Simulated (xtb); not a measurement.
**C3H7BrSi (SMILES C=C(C)[SiH2]Br) at GFN1-xTB**

What is the energy change on altering one bond length of C3H7BrSi at GFN1-xTB? 

Program for the calculation: xtb 6.7.1.

14 further runs of the same task are left out: 14 set aside as unsound or not needed.

## 1. The structure to begin with

The species is C3H7BrSi (12 atoms), meant as a singlet with charge 0. SMILES: `C=C(C)[SiH2]Br`. The coordinates come from a GFN2-xTB relaxation. This is one conformer, not always the lowest.

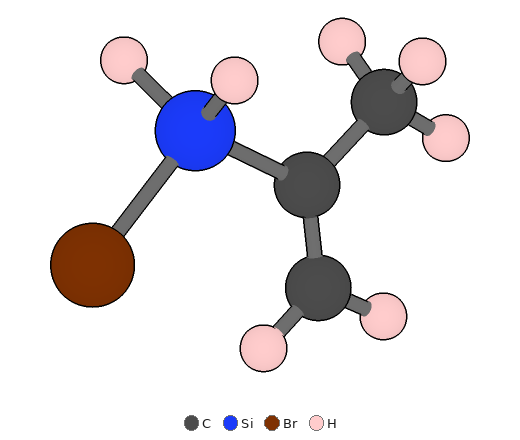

The structure, seen from a chosen angle (carbon dark grey, silicon blue, bromine brown, hydrogen pink).

## 2. Energy and gradient at GFN1-xTB

File .CHRG:

```
0
```

File .UHF:

```
0
```

File input.xyz:

```xyz
12
start
C      0.696630     1.426540    -0.145380
C      0.230940     0.203710     0.073010
C      0.929620    -0.753710     0.990370
Si    -1.333100    -0.471020    -0.723360
Br    -2.190720     1.068820    -2.071120
H      0.205370     2.125980    -0.802120
H      1.597840     1.784170     0.329940
H      0.261750    -1.069060     1.791810
H      1.231830    -1.647680     0.444940
H      1.814670    -0.301150     1.432650
H     -1.066130    -1.622950    -1.576670
H     -2.378690    -0.743650     0.255940
```

On the command line:

```sh
$ xtb input.xyz --gfn1 --grad > out.txt
```

What it wrote:

```text
* xtb version 6.7.1
[...]
[WARNING] Please study the warnings concerning your input carefully
-1- prog_main_parseArguments: The use of '--gfn1' is discouraged, please use '--gfn 1' next time
########################################################################
[...]
          :  # basis functions                  46          :
[...]
          :  # electrons                        30          :
[...]
          :  Hamiltonian                  GFN1-xTB          :
[...]
          :  net charge                          0          :
          :  unpaired electrons                  0          :
[...]
   *** convergence criteria satisfied after 11 iterations ***
[...]
         ::                     SUMMARY                     ::
         :::::::::::::::::::::::::::::::::::::::::::::::::::::
         :: total energy             -15.885763246808 Eh    ::
         :: gradient norm              0.029523609774 Eh/a0 ::
         :: HOMO-LUMO gap              4.643661718391 eV    ::
         ::.................................................::
         :: SCC energy               -16.079634513601 Eh    ::
         :: -> electrostatic           0.002358135237 Eh    ::
         :: repulsion energy           0.198880662863 Eh    ::
         :: dispersion energy         -0.005009396070 Eh    ::
         :: halogen bond corr.         0.000000000000 Eh    ::
         :: add. restraining           0.000000000000 Eh    ::
         :: total charge               0.000000000000 e     ::
         :::::::::::::::::::::::::::::::::::::::::::::::::::::
[...]
        15        2.0000           -0.4289511             -11.6724 (HOMO)
        16                         -0.2582996              -7.0287 (LUMO)
[...]
     #   Z sym  total        # sym  WBO       # sym  WBO       # sym  WBO
 ---------------------------------------------------------------------------
     1   6 C    3.997 --     2 C    1.869     7 H    0.974     6 H    0.971
                             4 Si   0.116
     2   6 C    3.958 --     1 C    1.869     4 Si   1.014     3 C    1.005
     3   6 C    3.998 --     2 C    1.005    10 H    0.981     8 H    0.969
                             9 H    0.969
     4  14 Si   4.468 --     5 Br   1.400     2 C    1.014    11 H    0.928
                            12 H    0.928     1 C    0.116
     5  35 Br   1.479 --     4 Si   1.400
     6   1 H    1.014 --     1 C    0.971
     7   1 H    1.005 --     1 C    0.974
     8   1 H    1.006 --     3 C    0.969
     9   1 H    1.006 --     3 C    0.969
    10   1 H    1.002 --     3 C    0.981
[...]
          | TOTAL ENERGY              -15.885763246808 Eh   |
          | GRADIENT NORM               0.029523609774 Eh/α |
          | HOMO-LUMO GAP               4.643661718391 eV   |
           -------------------------------------------------
[...]
```

Standard error:

```text
normal termination of xtb
```

It took 0.042 s on 1 thread of Intel Xeon Platinum 8488C (Sapphire Rapids), shared host.

## 3. The distorted shape

File detailed.inp:

```
$chrg 0
$spin 0
$end
```

File struc.xyz:

```xyz
12

C      0.48703500     1.71375300    -0.42057600
C      0.02134500     0.49092300    -0.20218600
C      0.92962000    -0.75371000     0.99037000
Si    -1.54269500    -0.18380700    -0.99855600
Br    -2.40031500     1.35603300    -2.34631600
H     -0.00422500     2.41319300    -1.07731600
H      1.38824500     2.07138300     0.05474400
H      0.26175000    -1.06906000     1.79181000
H      1.23183000    -1.64768000     0.44494000
H      1.81467000    -0.30115000     1.43265000
H     -1.27572500    -1.33573700    -1.85186600
H     -2.58828500    -0.45643700    -0.01925600
```

On the command line:

```sh
$ xtb struc.xyz --input detailed.inp --grad --gfn 1 > out.txt 2> xtb.err
```

What it wrote:

```text
* xtb version 6.7.1
[...]
          :  # basis functions                  46          :
[...]
          :  # electrons                        30          :
[...]
          :  Hamiltonian                  GFN1-xTB          :
[...]
          :  net charge                          0          :
          :  unpaired electrons                  0          :
[...]
   *** convergence criteria satisfied after 11 iterations ***
[...]
         ::                     SUMMARY                     ::
         :::::::::::::::::::::::::::::::::::::::::::::::::::::
         :: total energy             -15.835176228920 Eh    ::
         :: gradient norm              0.100782121376 Eh/a0 ::
         :: HOMO-LUMO gap              4.350166107121 eV    ::
         ::.................................................::
         :: SCC energy               -16.014410157876 Eh    ::
         :: -> electrostatic           0.002479616658 Eh    ::
         :: repulsion energy           0.184104973106 Eh    ::
         :: dispersion energy         -0.004871044150 Eh    ::
         :: halogen bond corr.         0.000000000000 Eh    ::
         :: add. restraining           0.000000000000 Eh    ::
         :: total charge               0.000000000000 e     ::
         :::::::::::::::::::::::::::::::::::::::::::::::::::::
[...]
        15        2.0000           -0.4274648             -11.6319 (HOMO)
        16                         -0.2675992              -7.2817 (LUMO)
[...]
     #   Z sym  total        # sym  WBO       # sym  WBO       # sym  WBO
 ---------------------------------------------------------------------------
     1   6 C    3.996 --     2 C    1.917     7 H    0.971     6 H    0.955
                             4 Si   0.121
     2   6 C    3.932 --     1 C    1.917     4 Si   1.049     3 C    0.892
     3   6 C    3.990 --    10 H    0.994     9 H    0.993     8 H    0.992
                             2 C    0.892
     4  14 Si   4.496 --     5 Br   1.392     2 C    1.049    11 H    0.927
                            12 H    0.927     1 C    0.121
     5  35 Br   1.476 --     4 Si   1.392
     6   1 H    1.014 --     1 C    0.955
     7   1 H    1.010 --     1 C    0.971
     8   1 H    1.006 --     3 C    0.992
     9   1 H    1.007 --     3 C    0.993
    10   1 H    1.005 --     3 C    0.994
[...]
          | TOTAL ENERGY              -15.835176228920 Eh   |
          | GRADIENT NORM               0.100782121376 Eh/α |
          | HOMO-LUMO GAP               4.350166107121 eV   |
           -------------------------------------------------
[...]
```

Standard error:

```text
normal termination of xtb
```

Wall time 0.042 s (1 thread of Intel Xeon Platinum 8488C (Sapphire Rapids), shared host).

## 4. What came out

At GFN1-xTB:

| quantity | value |
| --- | --- |
| first shape: total energy | -15.88576 Eh |
| first shape: dipole moment | 2.37 D |
| first shape: HOMO energy | -11.67 eV |
| first shape: LUMO energy | -7.03 eV |
| first shape: HOMO–LUMO gap | 4.64 eV |
| first shape: dispersion energy | -13.15 kJ/mol |
| first shape: largest force on an atom | 0.986 eV/Å |
| distorted shape: total energy | -15.83518 Eh |
| distorted shape: dipole moment | 1.82 D |
| distorted shape: HOMO energy | -11.63 eV |
| distorted shape: LUMO energy | -7.28 eV |
| distorted shape: HOMO–LUMO gap | 4.35 eV |
| distorted shape: dispersion energy | -12.79 kJ/mol |
| distorted shape: largest force on an atom | 3.734 eV/Å |
| energy change with the C2–C3 bond stretched from 1.499 to 1.948 Å | 1.377 eV |

In words: With the C2–C3 bond stretched from 1.499 to 1.948 Å the energy rises by 1.38 eV (133 kJ/mol). The first shape isn't relaxed at this level, so the change isn't measured from a minimum. The largest force (first shape) is 0.99 eV/Å: the shape isn't a stationary point for this species at this level. Mulliken charges (first shape) run from -0.08 on C3 to +0.25 on Si4.
